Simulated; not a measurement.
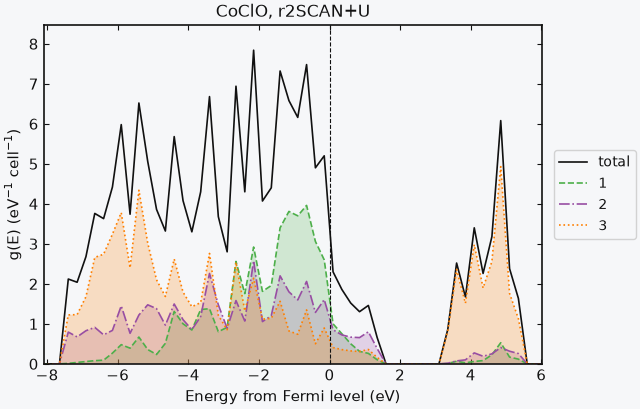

Density of states. Energies are counted from the Fermi level. The partial curves are projected on Löwdin-orthogonalised atomic shells.

Structure: CoClO, space group Pmmn (No. 59), 6 atoms in the cell.

Method: DFT with r2SCAN, PAW plane waves, Ueff = 4.87 eV on Co d, spin-polarised, 6×3×6 k mesh.

> The numbered curves are projections. Which is which? The candidates: Cl 3p, Co 3d, O 2p.

1 is Cl 3p; 2 is O 2p; 3 is Co 3d.

> What is the density of states at the Fermi level?

It is a metal. The density of states at the Fermi level isn't well fixed here: it changes fast, and within 0.3 eV it runs from 1.9 to 5.2 per eV and cell.

This magnetic state lies 14 meV an atom above the lowest one found. The structure was built from a prototype or by substitution, so it need not be a known phase. The cell is at 8 GPa in this functional.

The run behind this (6 atoms in its input) took 3.2 min (wall time) on one thread (processor not recorded). The program was a development build.
